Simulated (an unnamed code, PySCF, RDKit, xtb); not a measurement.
# CH2Al2ClF: from the formula to a structure, part 2 of 2

Given the formula CH2Al2ClF and nothing else, which arrangement of the atoms is the most stable in the gas at 298.15 K, and what are its properties?

xtb, the unnamed code and PySCF; isolated molecules. Earlier steps stand in the parts before.

## Step 10: c638a at MP2/def2-TZVPP

input.yaml reads:

```yaml
crystal:
  periodic: [false, false, false]
  atoms:
    - {symbol: C, position_ang: [-0.113466, 3.185655, -0.841264]}
    - {symbol: Al, position_ang: [-1.060281, 2.875142, -2.480141]}
    - {symbol: Al, position_ang: [0.957952, 1.689003, -0.030098]}
    - {symbol: Cl, position_ang: [-0.110527, 3.025043, -4.366836]}
    - {symbol: F, position_ang: [-2.624604, 2.323079, -2.509258]}
    - {symbol: H, position_ang: [-0.836892, 3.511162, -0.074937]}
    - {symbol: H, position_ang: [0.601383, 4.008418, -1.012055]}
basis:
  gaussian: {orbitals: def2-TZVPP}
correlation: {method: mp2, frozen_orbitals: {F: 1, H: 0, Al: 5, Cl: 5, C: 1}}
```

On the command line:

```sh
dft run input.yaml --threads 1 --pin off --max-ram 2610MiB --events-out events.jsonl --progress --plain --runs-dir runs
```

The program printed (excerpt; [...] marks lines left out):

```text
Warning: RAYON_NUM_THREADS=1 ignored (pool sized by the plan → 1); use --threads N
Functional definition: HF
  name "HF"
[...]
1305 factors; integrals over basis functions are off by at most 8.3e-4 eV
[...]
mean field -29443.86817360 eV, -1082.0421976091 hartree, gradient 1.4e-6 eV, S^2 0.000000; 0 other end points of the search recorded, 0 dependent functions left out; unrestricted orbitals would lower it
17 core orbitals not correlated: weight in the atoms' cores, before any rotation towards them, 1.000 or more for the frozen orbitals, at most 0.000 for the correlated occupied ones
reference -29443.86817360 eV, -1082.0421976091 hartree; 13, 13 occupied and 186, 186 virtual orbitals, 1305 factors
second order -20.04537101 eV of doubles, -0.00000000 eV of singles
Total energy: -29463.91354461 eV, -1082.7788514065 hartree
```

Run time: 19 s. Hardware: 1 thread of Intel Xeon at 2.50GHz (Skylake/Cascade Lake), shared host.

## Step 11: c765 at CCSD(T)/def2-SVP

input.yaml reads:

```yaml
basis:
  gaussian:
    orbitals: def2-SVP
crystal:
  periodic: [false, false, false]
  atoms:
    - {symbol: C, position_ang: [-0.782196, -0.510467, -0.836858]}
    - {symbol: Al, position_ang: [0.670912, -0.754788, 0.253824]}
    - {symbol: Al, position_ang: [-0.835813, 1.319733, -0.752947]}
    - {symbol: Cl, position_ang: [0.981497, 1.585405, 0.649836]}
    - {symbol: F, position_ang: [-1.509853, 2.770068, -1.167485]}
    - {symbol: H, position_ang: [-1.416353, -1.211281, -1.367786]}
    - {symbol: H, position_ang: [1.770626, -1.563531, 1.036836]}
correlation:
  method: ccsd_t
  frozen_orbitals: {F: 1, H: 0, Al: 5, Cl: 5, C: 1}
magnetization:
  spin_polarized: false
  initial_magnetization: 0
```

On the command line:

```sh
dft run input.yaml --threads 1 --pin off --max-ram 2610MiB --events-out events.jsonl --progress --plain --runs-dir runs
```

The program printed (excerpt; [...] marks lines left out):

```text
Warning: RAYON_NUM_THREADS=1 ignored (pool sized by the plan → 1); use --threads N
[... 2 set-up lines as earlier in the session ...]
[...]
851 factors; integrals over basis functions are off by at most 1.1e-3 eV
[...]
mean field -29429.22469281 eV, -1081.5040596157 hartree, gradient 7.5e-6 eV, S^2 0.000000; 0 other end points of the search recorded, 0 dependent functions left out
17 core orbitals not correlated: weight in the atoms' cores, before any rotation towards them, 1.000 or more for the frozen orbitals, at most 0.000 for the correlated occupied ones
reference -29429.22469281 eV, -1081.5040596157 hartree; 13, 13 occupied and 62, 62 virtual orbitals, 851 factors
second order -15.59849509 eV of doubles, -0.00000000 eV of singles
cycle   1  -15.97664323 eV  change   -3.8e-1 eV  update   1.0e-1
[...]
cycle  10  -16.45623473 eV  change    7.4e-6 eV  update   1.7e-5
perturbative correction -0.46317280 eV, -0.0170212863 hartree
Total energy: -29446.14410034 eV, -1082.1258363741 hartree
```

Wall time 11 s (1 thread of Intel Xeon at 2.50GHz (Skylake/Cascade Lake), shared host).

For c638a the log finds that unrestricted Hartree-Fock orbitals lie lower, a sign to watch the closed-shell reference there.

## Step 12: Putting it together

Energies in kcal/mol from c638a; G adds the thermal terms to the CCSD(T)/def2-SVP + MP2/def2-TZVPP - MP2/def2-SVP energy.

```
label                    SMILES     spin  B3LYP/6-31G*  HF/def2-SVP  MP2/def2-SVP  CCSD(T)/def2-SVP + MP2/def2-TZVPP - MP2/def2-SVP     G  share at equilibrium     T1
c638a    [F][Al]([Cl])[CH2][Al]  singlet           0.0          0.0           0.0                                               0.0   0.0               100.0 %  0.013
 c765  [F][Al]1[CH][AlH][Cl]1 ‡  singlet          22.1         24.6          15.7                                              17.2  16.7               < 0.1 %  0.014
 c338    [F][Al]1[CH2][Al]1[Cl]  singlet          23.8         31.5          24.4                                              23.3  23.2               < 0.1 %  0.016
```

‡ marks the bonded skeleton alone, with all bonds drawn single: no Lewis structure was assigned that passes a check against the bond lengths.

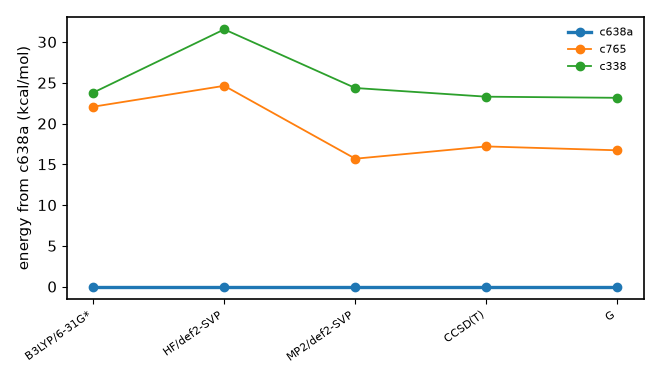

The finalists at each level, measured from c638a.

Lowest found: c638a, `[F][Al]([Cl])[CH2][Al]`, a singlet of point group C1. Bond lengths: C1–Al2 1.918 Å, C1–Al3 2.011 Å, Al2–Cl4 2.118 Å, Al2–F5 1.659 Å, C1–H6 1.103 Å, C1–H7 1.103 Å. Angles: C1–Al2–Cl4 121.9°, C1–Al2–F5 122.3°, Cl4–Al2–F5 115.5°, Al2–C1–Al3 119.1°, Al2–C1–H6 108.5°, Al2–C1–H7 108.0°, Al3–C1–H6 106.8°, Al3–C1–H7 105.8°, H6–C1–H7 108.2°.

```xyz
7

C    -0.1135    3.1857   -0.8413
Al   -1.0603    2.8751   -2.4801
Al    0.9580    1.6890   -0.0301
Cl   -0.1105    3.0250   -4.3668
F    -2.6246    2.3231   -2.5093
H    -0.8369    3.5112   -0.0749
H     0.6014    4.0084   -1.0121
```

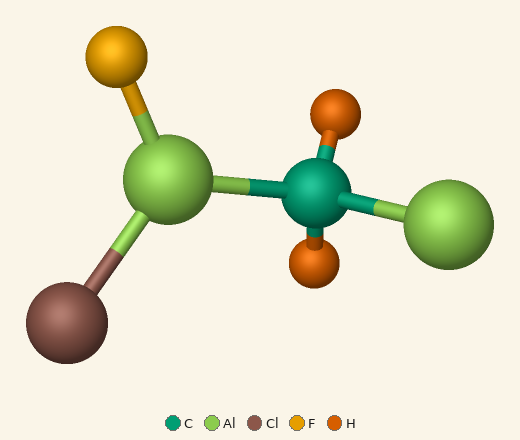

The lowest structure found, seen from a chosen angle (carbon teal, aluminium green, chlorine brown, fluorine amber, hydrogen orange).

## Step 13: Density, orbitals and dipole (PBE0/def2-TZVPD)

input.yaml reads:

```yaml
crystal:
  periodic: [false, false, false]
  atoms:
    - {symbol: C, position_ang: [-0.113466, 3.185655, -0.841264]}
    - {symbol: Al, position_ang: [-1.060281, 2.875142, -2.480141]}
    - {symbol: Al, position_ang: [0.957952, 1.689003, -0.030098]}
    - {symbol: Cl, position_ang: [-0.110527, 3.025043, -4.366836]}
    - {symbol: F, position_ang: [-2.624604, 2.323079, -2.509258]}
    - {symbol: H, position_ang: [-0.836892, 3.511162, -0.074937]}
    - {symbol: H, position_ang: [0.601383, 4.008418, -1.012055]}
basis:
  gaussian:
    orbitals: def2-TZVPD
hamiltonian:
  xc: pbe0
output: {forces: true, orbitals: {seedname: orbitals}}
```

On the command line:

```sh
dft run input.yaml --threads 1 --pin off --max-ram 2610MiB --events-out events.jsonl --progress --plain --runs-dir runs
```

The program printed (excerpt; [...] marks lines left out):

```text
Warning: RAYON_NUM_THREADS=1 ignored (pool sized by the plan → 1); use --threads N
Functional definition: PBE0
  name "PBE0"
[...]
1369 factors; their error is unknown
[...]
mean field -29494.86939084 eV, -1083.9164577729 hartree, gradient 2.3e-5 eV, S^2 0.000000; 0 other end points of the search recorded, 0 dependent functions left out
[...]
reference -29494.86943811 eV, -1083.9164595101 hartree; 30, 30 occupied and 197, 197 virtual orbitals, 1369 factors
[...]
Atom 2 at     0.957952     1.689003    -0.030098 Å, force    -0.100449     0.168240    -0.052545 eV/Å
Atom 3 at    -0.110527     3.025043    -4.366836 Å, force    -0.168628    -0.022356     0.316131 eV/Å
Atom 4 at    -2.624604     2.323079    -2.509258 Å, force     0.319569     0.116726     0.022905 eV/Å
Atom 5 at    -0.836892     3.511162    -0.074937 Å, force     0.055158    -0.061428    -0.042052 eV/Å
Atom 6 at     0.601383     4.008418    -1.012055 Å, force    -0.030741    -0.084163    -0.004501 eV/Å
Dipole moment:     0.242136     0.189378     0.482999 e Å
```

It took 26 s on 1 thread of Intel Xeon at 2.50GHz (Skylake/Cascade Lake), shared host; peak memory 0.64 GiB.

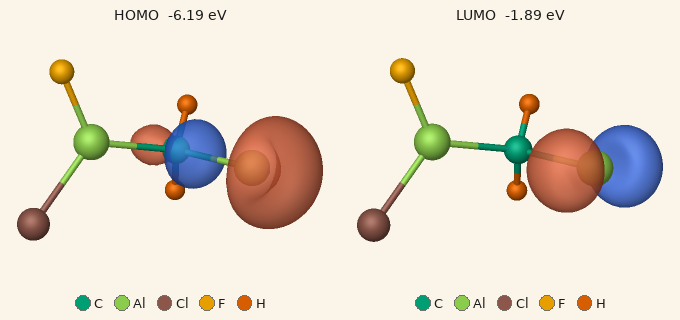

Frontier orbitals of this run, surfaces at ±0.2 Å^-3/2.

## Step 14: Frequencies after a tight-binding relaxation (GFN2-xTB)

start.xyz reads:

```xyz
7
c638a
C     -0.113466     3.185655    -0.841264
Al    -1.060281     2.875142    -2.480141
Al     0.957952     1.689003    -0.030098
Cl    -0.110527     3.025043    -4.366836
F     -2.624604     2.323079    -2.509258
H     -0.836892     3.511162    -0.074937
H      0.601383     4.008418    -1.012055
```

On the command line:

```sh
xtb start.xyz --gfn 2 --ohess tight
```

The program printed (excerpt; [...] marks lines left out):

```text
[...]
         ::                     SUMMARY                     ::
         :::::::::::::::::::::::::::::::::::::::::::::::::::::
         :: total energy             -14.657852154510 Eh    ::
         :: gradient norm              0.000128990929 Eh/a0 ::
         :: HOMO-LUMO gap              2.289500636267 eV    ::
         ::.................................................::
         :: SCC energy               -14.733823191904 Eh    ::
         :: -> isotropic ES            0.054916417462 Eh    ::
         :: -> anisotropic ES         -0.000452035466 Eh    ::
         :: -> anisotropic XC         -0.004797963048 Eh    ::
         :: -> dispersion             -0.004557194366 Eh    ::
         :: repulsion energy           0.075971037395 Eh    ::
         :: add. restraining           0.000000000000 Eh    ::
         :: total charge              -0.000000000000 e     ::
         :::::::::::::::::::::::::::::::::::::::::::::::::::::
[...]
          | TOTAL ENERGY              -14.657852154511 Eh   |
          | TOTAL ENTHALPY            -14.622328928581 Eh   |
          | TOTAL FREE ENERGY         -14.663926003692 Eh   |
          | GRADIENT NORM               0.000128969152 Eh/α |
[...]
```

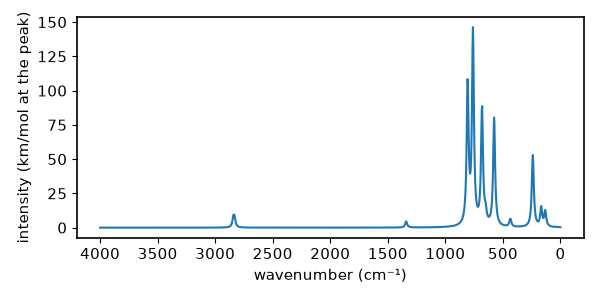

Harmonic infrared spectrum, unscaled, lines broadened by 10 cm⁻¹.

## Step 15: Electronic excitations (TD-PBE0/def2-SVPD)

An in-house driver calls PySCF's response routines at TD-PBE0/def2-SVPD; it has no typed input.

The program printed:

```text
coarse grid: 8288 points
cycle   1  E = -1083.1992647537  dE =  1.520e-01  |g| = 6.985e-01  |ddm| = 2.994e+00
cycle   2  E = -1083.0779519794  dE =  1.213e-01  |g| = 1.068e+00  |ddm| = 1.605e+00
cycle   3  E = -1083.3066335459  dE = -2.287e-01  |g| = 9.353e-02  |ddm| = 8.948e-01
cycle   4  E = -1083.3083772398  dE = -1.744e-03  |g| = 3.242e-02  |ddm| = 1.375e-01
cycle   5  E = -1083.3086099504  dE = -2.327e-04  |g| = 1.087e-02  |ddm| = 4.243e-02
cycle   6  E = -1083.3086443135  dE = -3.436e-05  |g| = 1.462e-03  |ddm| = 1.580e-02
cycle   7  E = -1083.3086448437  dE = -5.302e-07  |g| = 5.302e-04  |ddm| = 3.292e-03
final grid: 69088 points
cycle   8  E = -1083.4384174017  dE = -9.666e-06  |g| = 4.664e-03  |ddm| = 3.101e-02
cycle   9  E = -1083.4384120406  dE =  5.361e-06  |g| = 6.400e-03  |ddm| = 1.186e-02
cycle  10  E = -1083.4384232432  dE = -1.120e-05  |g| = 5.315e-04  |ddm| = 6.831e-03
cycle  11  E = -1083.4384233095  dE = -6.628e-08  |g| = 1.072e-04  |ddm| = 7.198e-04
cycle  12  E = -1083.4384233115  dE = -2.042e-09  |g| = 4.247e-05  |ddm| = 1.559e-04
cycle  13  E = -1083.4384233119  dE = -3.763e-10  |g| = 1.182e-05  |ddm| = 5.160e-05
converged SCF energy = -1083.4384233119

Static polarisability (au): isotropic 94.690, principal 80.765 86.817 116.490

Singlet excitations
state   eV       nm        f      main configurations
  1   3.3294    372.4   0.05999   H->L 0.98
  2   3.4082    363.8   0.08314   H->L+1 0.98
  3   4.5630    271.7   0.23135   H->L+2 0.96
  4   4.9285    251.6   0.08850   H->L+3 0.96
  5   6.0019    206.6   0.00510   H->L+4 0.94
  6   6.1943    200.2   0.00573   H->L+6 0.75, H-1->L+1 0.15
  7   6.2293    199.0   0.05679   H-1->L 0.56, H->L+5 0.33
  8   6.2613    198.0   0.04727   H-1->L+1 0.59, H->L+6 0.17, H->L+5 0.10

Triplet excitations (Tamm-Dancoff, eV): 1.9966 2.0017 3.9709
```

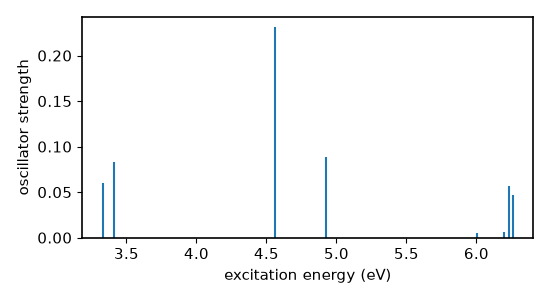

Vertical excitations as sticks.

The roots found:

```
excited state  energy (eV)  strength
            1        3.329    0.0600
            2        3.408    0.0831
            3        4.563    0.2314
            4        4.928    0.0885
            5        6.002    0.0051
            6        6.194    0.0057
            7        6.229    0.0568
            8        6.261    0.0473
```

## Step 16: NMR shieldings (GIAO PBE0/pcSseg-1)

An in-house driver calls PySCF's response routines at GIAO PBE0/pcSseg-1; it has no typed input.

The program printed:

```text
coarse grid: 8288 points
cycle   1  E = -1083.6265159098  dE =  1.921e-01  |g| = 7.503e-01  |ddm| = 2.507e+00
cycle   2  E = -1083.5049613500  dE =  1.216e-01  |g| = 1.133e+00  |ddm| = 1.316e+00
cycle   3  E = -1083.7421035329  dE = -2.371e-01  |g| = 9.480e-02  |ddm| = 7.922e-01
cycle   4  E = -1083.7438245330  dE = -1.721e-03  |g| = 3.442e-02  |ddm| = 1.075e-01
cycle   5  E = -1083.7440380199  dE = -2.135e-04  |g| = 1.076e-02  |ddm| = 3.226e-02
cycle   6  E = -1083.7440690766  dE = -3.106e-05  |g| = 2.556e-03  |ddm| = 1.293e-02
cycle   7  E = -1083.7440704278  dE = -1.351e-06  |g| = 4.771e-04  |ddm| = 2.584e-03
final grid: 69088 points
cycle   8  E = -1083.7760662833  dE = -1.892e-05  |g| = 4.951e-03  |ddm| = 1.075e-02
cycle   9  E = -1083.7760616218  dE =  4.662e-06  |g| = 6.153e-03  |ddm| = 8.878e-03
cycle  10  E = -1083.7760715602  dE = -9.938e-06  |g| = 7.504e-04  |ddm| = 5.560e-03
cycle  11  E = -1083.7760716745  dE = -1.142e-07  |g| = 1.851e-04  |ddm| = 7.503e-04
cycle  12  E = -1083.7760716810  dE = -6.502e-09  |g| = 4.125e-05  |ddm| = 1.601e-04
cycle  13  E = -1083.7760716812  dE = -2.221e-10  |g| = 1.720e-05  |ddm| = 3.784e-05
converged SCF energy = -1083.7760716812

GIAO shielding tensors (ppm)
atom      isotropic    diamagn.    paramagn.     s11        s22        s33       span
  0 C      136.037     258.378    -122.341     62.937    136.884    208.289    145.352
  1 Al     413.540     793.416    -379.875    361.811    370.736    508.074    146.264
  2 Al     188.900     793.247    -604.347   -118.129    -97.012    781.843    899.972
  3 Cl     908.212    1148.088    -239.876    756.760    878.551   1089.324    332.564
  4 F      303.278     470.822    -167.544    207.381    305.205    397.248    189.868
  5 H       30.911      31.251      -0.340     27.726     30.157     34.851      7.126
  6 H       30.929      28.821       2.109     27.661     30.990     34.137      6.476
```

Isotropic shieldings, averaged over atoms that the bond graph makes equivalent (absolute, not shifts):

```
 atoms  shielding (ppm)
    C1            136.0
   Al2            413.5
   Al3            188.9
   Cl4            908.2
    F5            303.3
H6, H7            30.92
```

## Step 17: The cation at the same geometry (PBE0/def2-TZVPD)

input.yaml: that of step 13 with these lines changed.

```diff
@@ -13,4 +13,7 @@
     orbitals: def2-TZVPD
+total_charge: 1
+magnetization:
+  spin_polarized: true
+  initial_magnetization: 1
 hamiltonian:
-  xc: pbe0
-output: {forces: true, orbitals: {seedname: orbitals}}
+  xc: {name: PBE0}
```

On the command line:

```sh
dft run input.yaml --threads 1 --pin off --max-ram 2610MiB --events-out events.jsonl --progress --plain --runs-dir runs
```

The program printed (excerpt; [...] marks lines left out):

```text
Warning: RAYON_NUM_THREADS=1 ignored (pool sized by the plan → 1); use --threads N
[... 2 set-up lines as earlier in the session ...]
[...]
1369 factors; their error is unknown
[...]
mean field -29486.79105308 eV, -1083.6195843357 hartree, gradient 8.1e-5 eV, S^2 0.758617; 0 other end points of the search recorded, 0 dependent functions left out
reference -29486.79109953 eV, -1083.6195860427 hartree; 30, 29 occupied and 197, 198 virtual orbitals, 1369 factors
Total energy: -29486.79109953 eV, -1083.6195860427 hartree
```

Wall time 33 s (1 thread of Intel Xeon at 2.50GHz (Skylake/Cascade Lake), shared host); peak memory 0.76 GiB.

Difference from the parent: 8.08 eV.

## Step 18: The anion at the same geometry (PBE0/def2-TZVPD)

input.yaml: that of step 17 with these lines changed.

```diff
@@ -11,9 +11,6 @@
 basis:
-  gaussian:
-    orbitals: def2-TZVPD
-total_charge: 1
-magnetization:
-  spin_polarized: true
-  initial_magnetization: 1
-hamiltonian:
-  xc: {name: PBE0}
+  gaussian: {orbitals: def2-TZVPD}
+total_charge: -1
+magnetization: {spin_polarized: true, initial_magnetization: 1}
+hamiltonian: {xc: pbe0}
+scf: {lower_state_search: "off"}
```

On the command line:

```sh
dft run input.yaml --threads 1 --pin off --max-ram 2610MiB --events-out events.jsonl --progress --plain --runs-dir runs
```

The program printed (excerpt; [...] marks lines left out):

```text
Warning: RAYON_NUM_THREADS=1 ignored (pool sized by the plan → 1); use --threads N
[... 2 set-up lines as earlier in the session ...]
[...]
1369 factors; their error is unknown
[...]
mean field -29495.31299669 eV, -1083.9327599873 hartree, gradient 1.5e-6 eV, S^2 0.759746; 0 other end points of the search recorded, 0 dependent functions left out
reference -29495.31304635 eV, -1083.9327618122 hartree; 31, 30 occupied and 196, 197 virtual orbitals, 1369 factors
Total energy: -29495.31304635 eV, -1083.9327618122 hartree
Checks for a lower state left out: stability, starts, cluster_reference, orbital_swaps, neighbouring_geometries, increment
```

Run time: 49 s. Hardware: 1 thread of Intel Xeon at 2.50GHz (Skylake/Cascade Lake), shared host; peak memory 0.78 GiB.

Parent less the species with the added electron: 0.44 eV.

## Step 19: The triplet at the same geometry (PBE0/def2-TZVPD)

input.yaml: that of step 18 with these lines changed.

```diff
@@ -12,5 +12,3 @@
   gaussian: {orbitals: def2-TZVPD}
-total_charge: -1
-magnetization: {spin_polarized: true, initial_magnetization: 1}
-hamiltonian: {xc: pbe0}
-scf: {lower_state_search: "off"}
+magnetization: {spin_polarized: true, initial_magnetization: 2}
+hamiltonian: {xc: {name: PBE0}}
```

On the command line:

```sh
dft run input.yaml --threads 1 --pin off --max-ram 2610MiB --events-out events.jsonl --progress --plain --runs-dir runs
```

The program printed (excerpt; [...] marks lines left out):

```text
Warning: RAYON_NUM_THREADS=1 ignored (pool sized by the plan → 1); use --threads N
[... 2 set-up lines as earlier in the session ...]
[...]
1369 factors; their error is unknown
[...]
mean field -29492.84729227 eV, -1083.8421470209 hartree, gradient 4.6e-6 eV, S^2 2.003080; 3 other end points of the search recorded, 0 dependent functions left out
reference -29492.84734038 eV, -1083.8421487891 hartree; 31, 29 occupied and 196, 198 virtual orbitals, 1369 factors
Total energy: -29492.84734038 eV, -1083.8421487891 hartree
```

Run time: 4.1 min. Hardware: 1 thread of Intel Xeon at 2.50GHz (Skylake/Cascade Lake), shared host; peak memory 1.1 GiB.

It lies 2.02 eV above the singlet.

## Step 20: Outcome

The summary covers parts 1 to 2.

| quantity | value |
| --- | --- |
| lowest structure found | [F][Al]([Cl])[CH2][Al], singlet, C1 |
| next finalist | [F][Al]1[CH][AlH][Cl]1 ‡, singlet, 16.7 kcal/mol higher in G |
| share at equilibrium, among the finalists | 100.0 % |
| funnel | 106 starts, 73 minima at GFN2-xTB, 17 screening runs, 4 relaxed, 3 ranked |
| harmonic wavenumbers, lowest and highest (B3LYP/6-31G*) | 33 and 3059 cm⁻¹ |
| rotational constants, same geometry | 0.1121, 0.04269, 0.03358 cm⁻¹ |
| dipole moment (PBE0/def2-TZVPD) | 2.75 D |
| HOMO energy (PBE0/def2-TZVPD) | -6.19 eV |
| LUMO energy (PBE0/def2-TZVPD) | -1.89 eV |
| HOMO–LUMO gap (PBE0/def2-TZVPD) | 4.31 eV |
| lowest excitation (TD-PBE0/def2-SVPD) | 3.33 eV (f = 0.060) |
| strongest of the states computed, same level | 4.56 eV (f = 0.231) |
| lowest triplet excitation, same level, Tamm-Dancoff | 2.00 eV |
| vertical ionisation energy | 8.08 eV |
| vertical electron affinity | 0.44 eV |
| vertical triplet less singlet | +2.02 eV |

What this shows: The lowest structure found is `[F][Al]([Cl])[CH2][Al]`. Among the finalists first place is clear (16.7 kcal/mol); structures outside the list aren't covered. B3LYP/6-31G*, HF/def2-SVP and MP2/def2-SVP already put its bonding pattern lowest among the structures in one piece. 2 minima inside the window were never screened. Lowest found is not proven lowest: the search is finite, and each finalist counts with one conformer. Patterns outside the rules of the enumeration were met only by chance. The lowest isomer need not be the one that is made and kept in a bottle, which depends on barriers.

‡ marks the bonded skeleton alone, with all bonds drawn single: no Lewis structure was assigned that passes a check against the bond lengths.
